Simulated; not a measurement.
CHSi2: several calculations on one system

### Relaxation

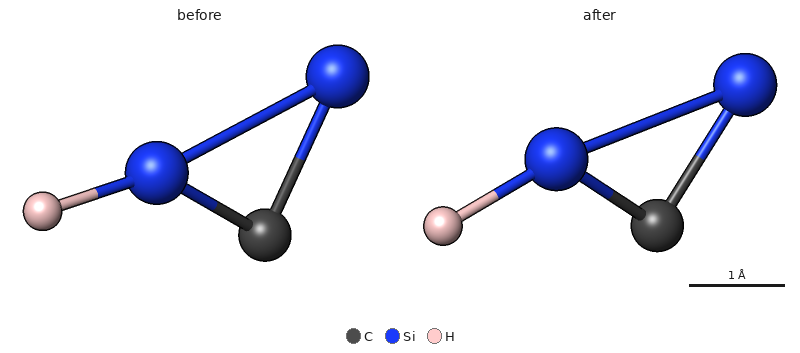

The structure of CHSi2 (multiplicity 2) before (left) and after (right) a relaxation, at one scale.

The picture is a ball-and-stick view, seen at a tilt.

All numbers below come from UKS PBE0-D4/def2-TZVP.

Input file:
```yaml
crystal:
  periodic: [false, false, false]
  atoms:
    - {symbol: C, position_ang: [-0.164840, -0.991800, 0.757090]}
    - {symbol: Si, position_ang: [1.414420, -0.148120, 1.223380]}
    - {symbol: Si, position_ang: [-0.201770, 0.324130, -0.444700]}
    - {symbol: H, position_ang: [-1.047820, 0.815790, -1.535780]}
basis:
  gaussian: {orbitals: def2-TZVP}
magnetization: {spin_polarized: true, initial_magnetization: 1}
hamiltonian: {xc: pbe0, dispersion: d4}
relax: {f_tol: 0.005, max_steps: 200}
```

**Describe what moved and what it gained.**

After 7 accepted moves (9 points after the start) the energy has fallen by 0.171 eV. The largest force component goes from 1.7 to 0.00029 eV/Å. The line search rejected the trial steps at points 5, 8 of the run, counted from 0. The atom that moves furthest after the best rigid fit is H4 (0.17 Å). Largest moves by element: H 0.17 Å, C 0.17 Å, Si 0.16 Å. Some distances before and after: C1–Si2 1.850 → 1.746 Å, Si2–Si3 2.370 → 2.431 Å, C1–Si3 1.783 → 1.725 Å, Si3–H4 1.466 → 1.503 Å. Among the angles between lasting bonds that change: C1–Si3–H4 139.6° → 124.2°, Si2–C1–Si3 81.4° → 88.9°, C1–Si3–Si2 50.5° → 45.9°. The run took of the order of 50 core-seconds on a shared host.

### A change

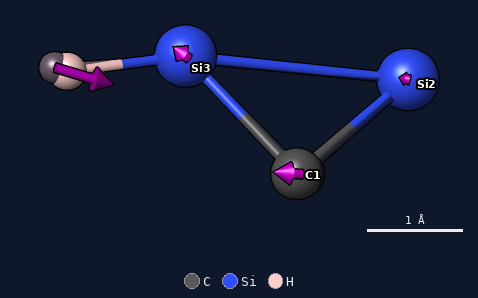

CHSi2 (multiplicity 2), drawn pale, and a changed version of it, drawn solid. The purple arrows show how the atoms are displaced, magnified 5 times. A ball-and-stick model, seen at a tilt.

Level of theory: UKS PBE-D4/def2-TZVPP.

Question: Describe the change and its computed effect.

Answer: All atoms are moved at random (σ = 0.09 Å) from the PBE0-D4/def2-TZVP minimum. It costs 7.42 kcal/mol. The largest force is 4 eV/Å, on the H atom. The forces mostly point back along the displacements (cosine −0.77). At other levels of theory the same distortion costs 7.01 kcal/mol (UKS r2SCAN-D4/def2-TZVPP), 7.12 kcal/mol (UKS PBE0-D4/def2-TZVPP), 6.77 kcal/mol (UKS wB97M-V/def2-TZVPP). Some distances before and after: H–Si 1.503 → 1.339 Å, C–Si 1.746 → 1.785 Å, Si–Si 2.431 → 2.448 Å, C–Si 1.725 → 1.720 Å. Bond angles that change, for instance: C–Si–H 124.2° → 120.1°, Si–Si–H 170.1° → 166.8°.

### Distortion

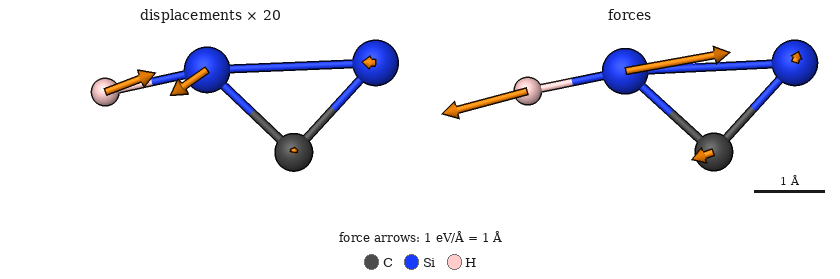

Left: CHSi$_{2}$ (multiplicity 2), with orange arrows for the displacements applied to it. Right: the displaced structure with the computed forces. The picture is a ball-and-stick view, seen face on.

Theory: UKS PBE0-D4/def2-TZVPP.

### How do the forces relate to the distortion?

All atoms are moved at random (σ = 0.04 Å) from the PBE0-D4/def2-TZVP minimum. The energy rises by 1.09 kcal/mol. The largest force is 1.5 eV/Å, on a Si atom. The forces mostly point back along the displacements (cosine −0.90). At other levels of theory the same distortion costs 1.40 kcal/mol (UKS PBE-D4/def2-TZVPP), 1.08 kcal/mol (UKS r2SCAN-D4/def2-TZVPP), 0.77 kcal/mol (UKS wB97M-V/def2-TZVPP). Among the bonded contacts that change: H–Si 1.503 → 1.434 Å, Si–Si 2.431 → 2.449 Å, C–Si 1.746 → 1.736 Å, C–Si 1.725 → 1.730 Å.
